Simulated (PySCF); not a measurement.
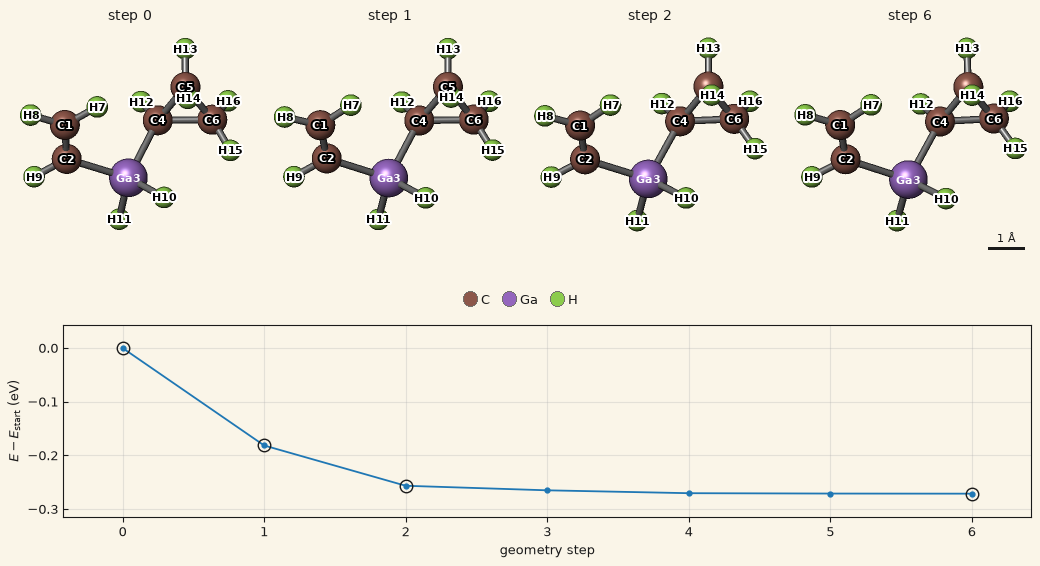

Frames of a relaxation of C$_{5}$H$_{10}$Ga (charge −1), marked on the history of the run. Style: ball-and-stick. Shown at a tilt.

The start comes from UFF.

Computed with PBE0-D3(BJ)/def2-SVP geometry optimisation, gas phase (PySCF 2.14.0, density-fitted response routines). 

What happens along the run?

Answer. The energy falls by 0.271 eV in 6 geometry steps. H15 moves most after the best rigid fit: 0.22 Å. By element the largest moves are H 0.22 Å, C 0.13 Å, Ga 0.05 Å. Near-neighbour distances that change, for instance: C2–Ga3 1.978 → 2.033 Å, C2–H9 1.085 → 1.105 Å, C5–C6 1.517 → 1.500 Å, Ga3–H10 1.610 → 1.626 Å. Bond angles that change, for instance: H13–C5–H14 122.5° → 113.3°, Ga3–C4–H12 123.3° → 117.0°, Ga3–C4–C6 115.1° → 120.9°. The run took roughly 100 core-seconds on a shared host. From step 0 to 1: H7 moves most (0.22 Å), energy −0.181 eV. From step 1 to 2: H15 moves most (0.10 Å), energy −0.075 eV. From step 2 to 6: H13 moves most (0.06 Å), energy −0.015 eV.

```tsv
step	E − E(0), eV
0	0.0000
1	-0.1814
2	-0.2565
3	-0.2650
4	-0.2703
5	-0.2710
6	-0.2712
```

Limits of the set-up: the basis has no diffuse functions, which an anion needs.
